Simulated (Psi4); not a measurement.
**Molecular dynamics, with input and output: C2H3ClNSi (part 1 of 2)**

C2H3ClNSi, multiplicity 2, SMILES C[Si](Cl)C#N, computed with TPSS/STO-3G, UKS (Psi4 1.11).

The geometry comes from this level: PBE0-D4/def2-TZVP.

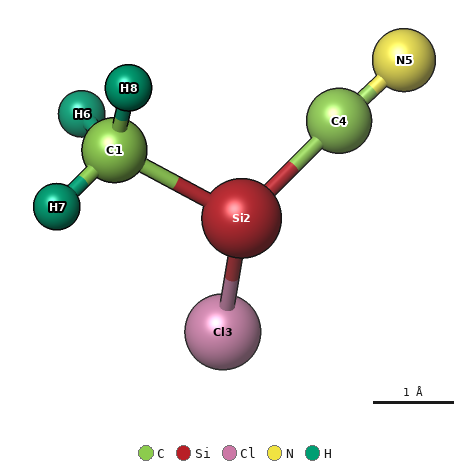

**Figure 1.** The structure as given in the input (ball-and-stick view, seen at a tilt; atoms are numbered from 1 in the order of the input). Bond lengths as drawn: Cl–Si 2.05 Å, C–H 1.09 Å, C–N 1.15 Å and C–Si 1.84 to 1.86 Å.

**The input (run_ase.py)**
```python
import numpy as np
from ase.calculators.psi4 import Psi4
from ase.io import read
from ase import units
from ase.md.velocitydistribution import MaxwellBoltzmannDistribution, Stationary
from ase.md.verlet import VelocityVerlet

atoms = read('c2h3clnsi.xyz')
calc = Psi4(atoms=atoms, method='tpss', basis='STO-3G', memory='1600MB', num_threads=1, charge=0, multiplicity=2, label='calc', reference='uks')
atoms.calc = calc

MaxwellBoltzmannDistribution(atoms, temperature_K=600.0, rng=np.random.default_rng(17))
Stationary(atoms)
dyn = VelocityVerlet(atoms, 0.5 * units.fs)
def show():
    ep, ek = atoms.get_potential_energy(), atoms.get_kinetic_energy()
    print(f'step {dyn.nsteps:3d}  Epot {ep:14.6f}  Ekin {ek:9.6f}  Etot {ep + ek:14.6f} eV  T {atoms.get_temperature():7.1f} K')
dyn.attach(show)
dyn.run(15)
```

**File c2h3clnsi.xyz**
```
8
C2H3ClNSi
C     -0.710900    -0.544800     0.782600
Si     0.598800     0.648200     0.225400
Cl     2.483200    -0.092800     0.512800
C      0.405700     0.989300    -1.574400
N      0.241700     1.298400    -2.674300
H     -0.600600    -1.491500     0.246800
H     -0.626000    -0.731800     1.854000
H     -1.699700    -0.132000     0.571400
```

Run on 1 thread of Intel Xeon (Granite Rapids), 32 GiB of memory available, shared host.

Launched with:
```bash
python run_ase.py
```

**Output**
```
gradient() will perform analytic gradient computation.

   => Loading Basis Set <=

    Name: STO-3G
    Role: ORBITAL
    Keyword: BASIS

         ---------------------------------------------------------
                                   SCF
                              UKS Reference
                        1 Threads,   1525 MiB Core
         ---------------------------------------------------------

  ==> Geometry <==

    Molecular point group: c1
    Full point group: C1

    Geometry (in Angstrom), charge = 0, multiplicity = 2:

       Center              X                  Y                   Z               Mass
    ------------   -----------------  -----------------  -----------------  -----------------
         C           -1.604870165630    -0.866136692795     0.973602706593    12.000000000000
         SI          -0.385237125862     0.280480716819     0.412057385020    27.976926534650
         CL           1.528698791977    -0.446069857961     0.695742383857    34.968852682000
         C           -0.540682748031     0.550245910903    -1.333273495145    12.000000000000
         N           -0.797395684284     1.068029788026    -2.476027154903    14.003074004430
         H           -1.550863256695    -1.858694056361     0.389911735731     1.007825032230
         H           -1.527802474888    -1.045994692508     2.011234826477     1.007825032230
         H           -2.643028170577    -0.482256334567     0.705175205094     1.007825032230

  Running in c1 symmetry.

  Rotational constants: A =      0.14429  B =      0.07616  C =      0.05285 [cm^-1]
  Rotational constants: A =   4325.65377  B =   2283.31396  C =   1584.53223 [MHz]
  Nuclear repulsion =  238.883286432494430

  Charge       = 0
  Multiplicity = 2
  Electrons    = 53
  Nalpha       = 27
  Nbeta        = 26

  ==> Algorithm <==

  SCF Algorithm Type is DF.
  DIIS enabled.
  MOM disabled.
  Fractional occupation disabled.
  Guess Type is SAD.
  Energy threshold   = 1.00e-08
  Density threshold  = 1.00e-08
  Integral threshold = 1.00e-12

  ==> Primary Basis <==

  Basis Set: STO-3G
    Blend: STO-3G
    Number of shells: 22
    Number of basis functions: 36
    Number of Cartesian functions: 36
    Spherical Harmonics?: true
    Max angular momentum: 1

  ==> DFT Potential <==

   => LibXC <=

    Version 7.1.2

   => Composite Functional: TPSS <=

    TPSS Meta-GGA XC Functional

    Deriv               =              1
    GGA                 =           TRUE
    Meta                =           TRUE

    Exchange Hybrid     =          FALSE
    MP2 Hybrid          =          FALSE

   => Exchange Functionals <=

    1.0000   XC_MGGA_X_TPSS

   => Correlation Functionals <=

    1.0000   XC_MGGA_C_TPSS

   => LibXC Density Thresholds  <==

    XC_MGGA_C_TPSS:  1.00E-15
    XC_MGGA_X_TPSS:  1.00E-15

   => Molecular Quadrature <=

    Radial Scheme          =       TREUTLER
    Pruning Scheme         =           NONE
    Nuclear Scheme         =       TREUTLER

    Blocking Scheme        =         OCTREE
    BS radius alpha        =              1
    Pruning alpha          =              1
    Radial Points          =             75
    Spherical Points       =            302
    Total Points           =         167753
    Total Blocks           =           1333
    Max Points             =            256
    Max Functions          =             33
    Weights Tolerance      =       1.00E-15

   => Loading Basis Set <=

    Name: (STO-3G AUX)
    Role: JKFIT
    Keyword: DF_BASIS_SCF

  ==> Integral Setup <==

  DFHelper Memory: AOs need 0.007 GiB; user supplied 0.796 GiB.
  SCF_SUBTYPE=INCORE selected. In-core MEM_DF algorithm will be used.
  Using in-core AOs.

  ==> MemDFJK: Density-Fitted J/K Matrices <==

    J tasked:                   Yes
    K tasked:                    No
    wK tasked:                   No
    Memory [MiB]:               815
    Algorithm:                 Core
    Schwarz Cutoff:           1E-12
    Mask sparsity (%):       4.4753
    Fitting Condition:        1E-10

   => Auxiliary Basis Set <=

  Basis Set: (STO-3G AUX)
    Blend: DEF2-UNIVERSAL-JKFIT
    Number of shells: 169
    Number of basis functions: 537
    Number of Cartesian functions: 641
    Spherical Harmonics?: true
    Max angular momentum: 4

  Cached 100.0% of DFT collocation blocks in 0.321 [GiB].

  Minimum eigenvalue in the overlap matrix is 2.2558649243E-01.
  Reciprocal condition number of the overlap matrix is 9.7273808132E-02.
    Using symmetric orthogonalization.

  ==> Pre-Iterations <==

  SCF Guess: Superposition of Atomic Densities via on-the-fly atomic UHF (no occupation information).

   -------------------------
    Irrep   Nso     Nmo
   -------------------------
     A         36      36
   -------------------------
    Total      36      36
   -------------------------

  ==> Iterations <==

                           Total Energy        Delta E     RMS |[F,P]|

   @DF-UKS iter SAD:  -870.65000022187235   -8.70650e+02   0.00000e+00
   @DF-UKS iter   1:  -872.33320760200922   -1.68321e+00   1.31130e-02 ADIIS/DIIS
   @DF-UKS iter   2:  -870.20279109419653    2.13042e+00   4.42424e-02 ADIIS/DIIS
   @DF-UKS iter   3:  -872.46196502014141   -2.25917e+00   5.58484e-03 ADIIS/DIIS
   @DF-UKS iter   4:  -872.49661558989521   -3.46506e-02   1.85505e-03 ADIIS/DIIS
   @DF-UKS iter   5:  -872.50124716619678   -4.63158e-03   2.90291e-04 ADIIS/DIIS
   @DF-UKS iter   6:  -872.50131659545730   -6.94293e-05   1.87115e-04 ADIIS/DIIS
   @DF-UKS iter   7:  -872.50136291706974   -4.63216e-05   3.66779e-05 DIIS
   @DF-UKS iter   8:  -872.50136830662063   -5.38955e-06   2.13508e-05 DIIS
   @DF-UKS iter   9:  -872.50137017595182   -1.86933e-06   1.19437e-05 DIIS
   @DF-UKS iter  10:  -872.50137065412218   -4.78170e-07   3.99361e-06 DIIS
   @DF-UKS iter  11:  -872.50137070498022   -5.08580e-08   7.26846e-07 DIIS
   @DF-UKS iter  12:  -872.50137070773155   -2.75134e-09   3.11877e-07 DIIS
   @DF-UKS iter  13:  -872.50137070807102   -3.39469e-10   6.94044e-08 DIIS
   @DF-UKS iter  14:  -872.50137070808114   -1.01181e-11   1.08285e-08 DIIS
   @DF-UKS iter  15:  -872.50137070808125   -1.13687e-13   3.30328e-09 DIIS
  Energy and wave function converged.

  ==> Post-Iterations <==

   Electrons on quadrature grid:
      Nalpha   =   26.9999917635 ; deviation = -8.236e-06
      Nbeta    =   25.9999918784 ; deviation = -8.122e-06
      Ntotal   =   52.9999836419 ; deviation = -1.636e-05

   @Spin Contamination Metric:   7.329022648E-03
   @S^2 Expected:                7.500000000E-01
   @S^2 Observed:                7.573290226E-01
   @S   Expected:                5.000000000E-01
   @S   Observed:                5.000000000E-01

    Orbital Energies [Eh]
    ---------------------

    Alpha Occupied:

       1A    -99.879901     2A    -65.000291     3A    -13.922779
       4A     -9.834062     5A     -9.787143     6A     -8.994708
       7A     -6.799189     8A     -6.785718     9A     -6.784170
      10A     -4.988829    11A     -3.316530    12A     -3.313231
      13A     -3.312091    14A     -0.755272    15A     -0.711175
      16A     -0.650624    17A     -0.498742    18A     -0.385831
      19A     -0.355488    20A     -0.350452    21A     -0.302657
      22A     -0.251539    23A     -0.239504    24A     -0.217905
      25A     -0.217084    26A     -0.203599    27A     -0.130929

    Alpha Virtual:

      28A      0.035610    29A      0.064525    30A      0.155226
      31A      0.244790    32A      0.331424    33A      0.347739
      34A      0.391748    35A      0.457757    36A      0.669917

    Beta Occupied:

       1A    -99.879408     2A    -64.996605     3A    -13.919498
       4A     -9.833329     5A     -9.788323     6A     -8.994092
       7A     -6.798409     8A     -6.784456     9A     -6.783865
      10A     -4.983920    11A     -3.312953    12A     -3.309455
      13A     -3.301177    14A     -0.748362    15A     -0.706309
      16A     -0.647323    17A     -0.489140    18A     -0.381013
      19A     -0.351504    20A     -0.342777    21A     -0.296209
      22A     -0.238595    23A     -0.231346    24A     -0.215016
      25A     -0.210702    26A     -0.200479

    Beta Virtual:

      27A     -0.066307    28A      0.043559    29A      0.078422
      30A      0.170109    31A      0.261082    32A      0.347605
      33A      0.363012    34A      0.397641    35A      0.460442
      36A      0.676803

    Final Occupation by Irrep:
              A
    DOCC [    26 ]
    SOCC [     1 ]
    NA   [    27 ]
    NB   [    26 ]

  @DF-UKS Final Energy:  -872.50137070808125

   => Energetics <=

    Nuclear Repulsion Energy =            238.8832864324944296
    One-Electron Energy =               -1680.5334395418694839
    Two-Electron Energy =                 637.2224123771277391
    DFT Exchange-Correlation Energy =     -68.0736299758340522
    Empirical Dispersion Energy =           0.0000000000000000
    VV10 Nonlocal Energy =                  0.0000000000000000
    Total Energy =                       -872.5013707080812537

  UHF NO Occupations:
  HONO-2 :   25  A 1.9997348
  HONO-1 :   26  A 1.9969412
  HONO-0 :   27  A 1.0000000
  LUNO+0 :   28  A 0.0030588
  LUNO+1 :   29  A 0.0002652
  LUNO+2 :   30  A 0.0001464
  LUNO+3 :   31  A 0.0001074

Computation Completed

Properties will be evaluated at   0.000000,   0.000000,   0.000000 [a0]

Properties computed using the SCF density matrix

 Multipole Moments:

 ------------------------------------------------------------------------------------
     Multipole            Electronic (a.u.)      Nuclear  (a.u.)        Total (a.u.)
 ------------------------------------------------------------------------------------

 L = 1.  Multiply by 2.5417464519 to convert [e a0] to [Debye]
 Dipole X            :          5.9053494           -6.7694175           -0.8640681
 Dipole Y            :          2.7396797           -2.7637978           -0.0241181
 Dipole Z            :         -1.2642937            2.2913513            1.0270575
 Magnitude           :                                                    1.3424018

 ------------------------------------------------------------------------------------

	total time  =         10 seconds =       0.17 minutes

         ------------------------------------------------------------
                                   SCF GRAD
         ------------------------------------------------------------

  ==> Geometry <==

    Molecular point group: c1
    Full point group: C1

    Geometry (in Angstrom), charge = 0, multiplicity = 2:
```

Time and hardware: the Psi4 run behind this (8 atoms in its input) needed 3 min on one thread of Intel Xeon 6975P-C (Granite Rapids). The machine was shared with other jobs.
